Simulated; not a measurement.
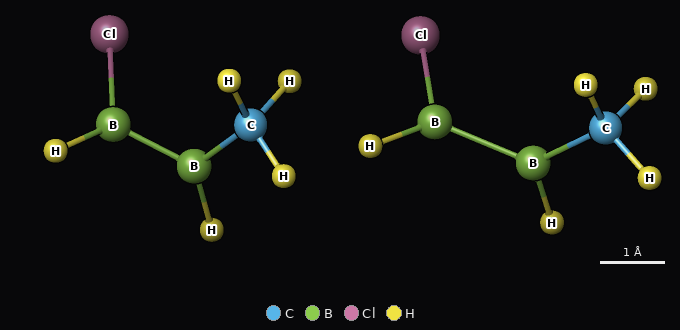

Two geometries of CH5B2Cl, drawn at one scale. One is the start of a relaxation, the other its converged end. Style: ball-and-stick. Shown at a tilt.

Method: RKS PBE-D4/def2-SVP. Set-up: force threshold 0.03 eV/Å; at most 250 steps.

Question: Which of the two is the end point?

Answer: The right one is the relaxed one. The largest moves after the best rigid fit, 0.47 Å, are those of Cl and H atoms. By element the largest moves are H 0.47 Å, Cl 0.47 Å, B 0.32 Å, C 0.25 Å. Among the contacts that change: B–B 1.422 → 1.674 Å, B–C 1.401 → 1.567 Å, C–H 1.005 → 1.109 Å, B–H 1.299 → 1.227 Å. Among the angles between lasting bonds that change: C–B–B 110.5° → 125.8°, B–C–H 99.1° → 114.0°, Cl–B–H 126.9° → 115.5°. Over 9 accepted moves (10 points after the start) the energy falls by 2.209 eV. Largest force component: 7.4 eV/Å at the start, 0.0093 eV/Å at the end. The line search rejected the trial step at point 9 of the run, counted from 0.

Run time: the run behind this (9 atoms in its input) took 16 s of wall time on 2 threads of Arm Neoverse V1. Launch command: `dft run in.yaml --threads 2 --pin off --events-out ev --progress --plain --max-ram 4352MiB`. The host was shared, so the time is rough. The program was a development build.
